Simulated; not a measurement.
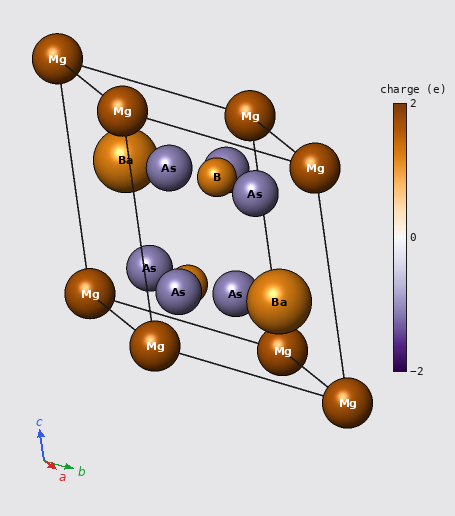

The crystal in a spheres-only representation, seen slightly off an axis. Lines trace the edges of the simulation cell. The atoms of this Ba2MgB2As6 cell are coloured by their Bader charge.

Setup: DFT, PAW plane waves, r2SCAN; plane waves up to 500 eV, Brillouin-zone sampling on a 7×7×7 mesh, Fermi-Dirac smearing of 0.1 eV, no spin polarisation. The pressure of the cell is 50 GPa.

Give the charges by element.

Most positive: Mg; most negative: As. Charges: about Ba +1.2 e; Mg +1.6 e; B +1.2 e; As -1.1 e.

Provenance: a generated cell, made by putting these elements into a known structure type (the compound may or may not exist in this form); not relaxed. It was the input of a calculation with the program.

At this level of theory the cell isn't at rest (compressed, at 50 GPa and forces up to 13.5 eV/Å), so its distances can differ from those at equilibrium, the more so the softer the solid.

The run behind this (11 atoms in its input) took 5.2 min of wall time on one thread (processor not recorded). The program was a development build.
